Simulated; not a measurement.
## Electronic structure of BFH2O···H4OSi in real space

```xyz
11

B     0.0186   -0.3841    0.0358
O    -0.7605   -0.9815    1.0072
H    -1.6805   -1.0395    0.7306
F     1.3233   -0.3646    0.2536
H    -0.4321    0.0059   -1.0126
O    -0.2716    1.7543    1.5025
Si    0.9632    2.6273    2.2320
H     1.9318    1.7185    2.9167
H     1.6388    3.3968    1.1526
H     0.4114    3.5789    3.2456
H    -0.5954    0.9790    2.0127
```

Not at a stationary point (largest force 0.9 eV/Å).

Method: RKS PBE0/def2-SVP.

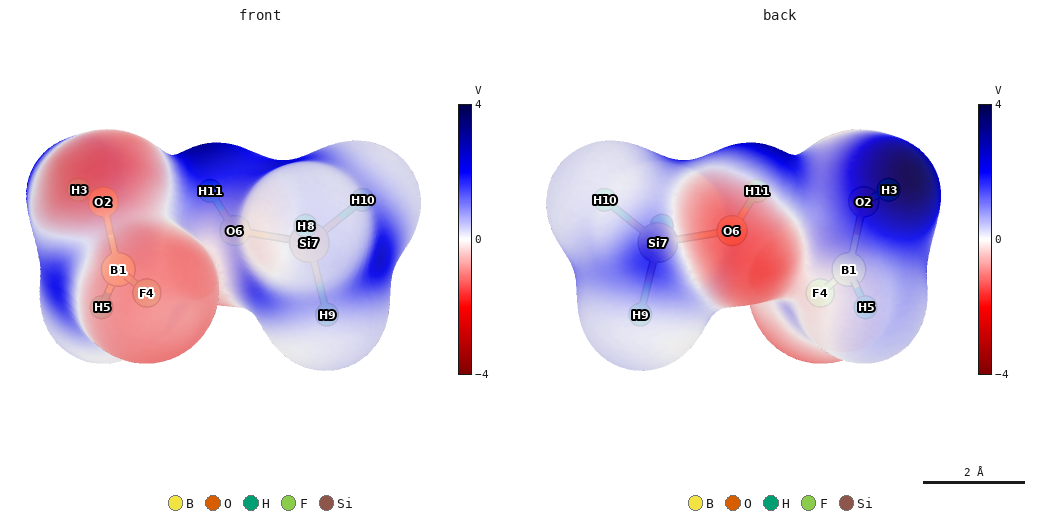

Figure 1. The molecular electrostatic potential painted on the density surface at 0.004 e/bohr³, seen from the front and from behind; the colour scale runs from red (negative) to blue (positive).

Describe the electrostatic potential map.

The most negative region (about −1.4 V, or −32 kcal/mol for a unit charge) lies over O6, the most positive (about +3.8 V, or +88 kcal/mol for a unit charge) over H3. O6 is a likely acceptor of a hydrogen bond.

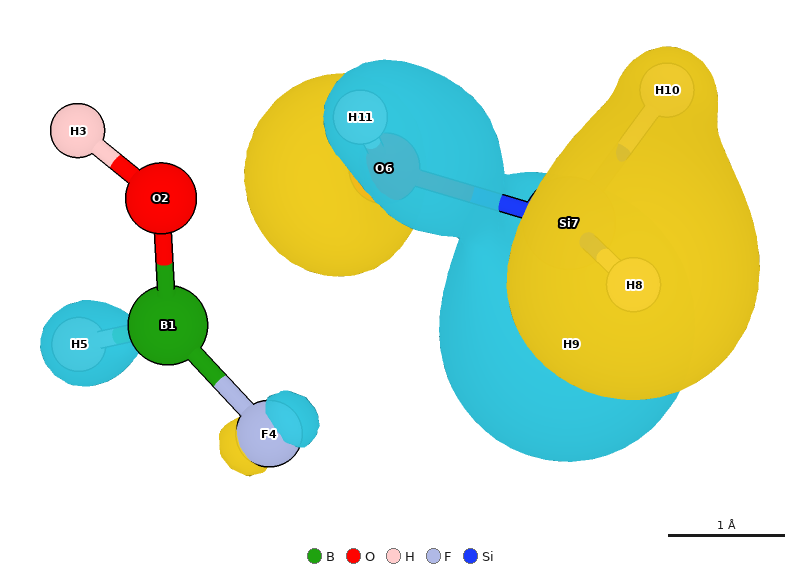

Figure 2. The HOMO−1 at ±0.1 Å⁻³ᐟ² (yellow and cyan are the two phases), seen at a tilt.

Where does this orbital lie, and at what energy?

Its weight (Hirshfeld) is mainly on Si7 (about 30 %), O6 (about 20 %), H9 (about 20 %) and H8 (about 20 %). Its energy is −9.31 eV.

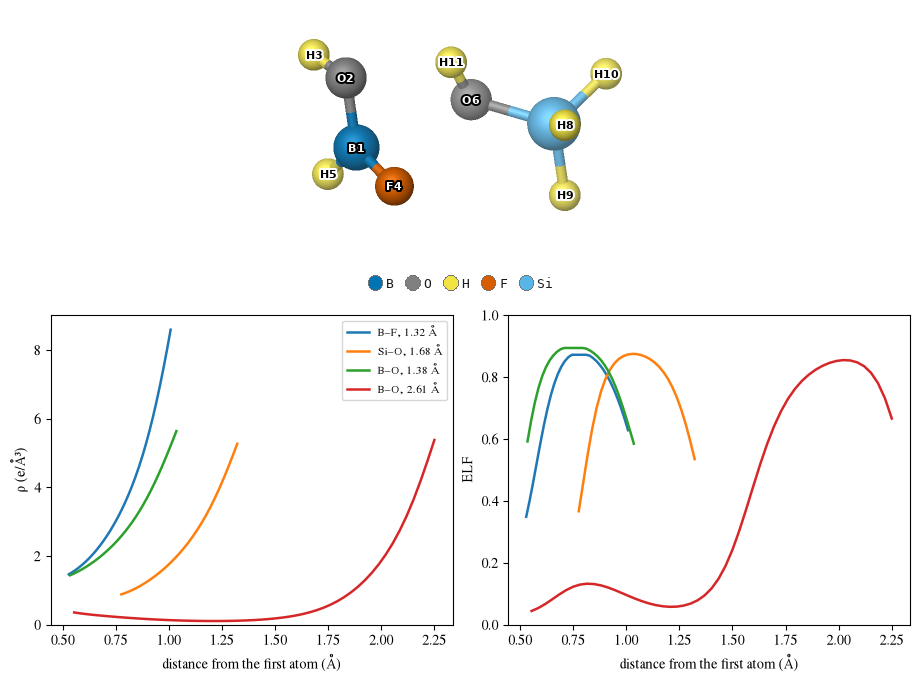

Figure 3. Total electron density and ELF along straight lines between neighbouring atoms. The curves leave out the atomic cores. The structure is drawn too.

Compare the contacts.

B–F (1.32 Å): ρ is about 2.2 e/Å³ halfway; the ELF peaks at about 0.85 between the atoms: a shared but strongly polarised pair.
Si–O (1.68 Å): the density is about 1 e/Å³ at the midpoint; the ELF peaks at about 0.85 between the atoms, as expected for a polar covalent bond.
B–O (1.38 Å): ρ is about 2 e/Å³ halfway; the ELF peaks at about 0.90 between the atoms: a shared but strongly polarised pair.
B1···O6 (2.61 Å): the density falls to about 0.1 e/Å³ on the way; the ELF is about 0.05 at the midpoint.

Time and hardware: the PBE0/def2-SVP relaxation behind this (11 atoms in its input) took 47 s (wall time) on 2 threads of Arm Neoverse V2, with a peak memory of 0.22 GiB. Command: `dft run input.yaml --threads 2 --pin off --max-ram 3072MiB --backend cpu --events-out ev --progress --plain --runs-dir out`. The host was shared, and the program was a development build.
